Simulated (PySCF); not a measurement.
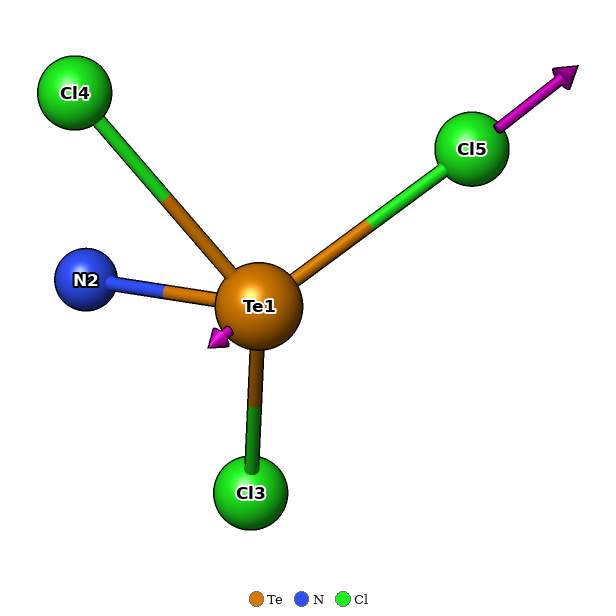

The arrows show one normal mode. Harmonic vibrations computed with RKS-based PBE0, Te def2-SVP with ECP28, N def2-SVP, Cl def2-SVP; scalar-relativistic core potentials; density fitting (PySCF 2.14.0) at a stationary point of the same level. It is a saddle point of order 1.

> Describe the motion.

Mostly Cl–Te stretching.

> At what wavenumber does it lie?

356 cm⁻¹, symmetry a' in Cs, infrared intensity 61 km/mol; it is mode 8 of 9 counted from the lowest.

Cost: the PySCF run behind this (5 atoms in its input) took 44 s of wall time on 4 threads (processor not recorded).
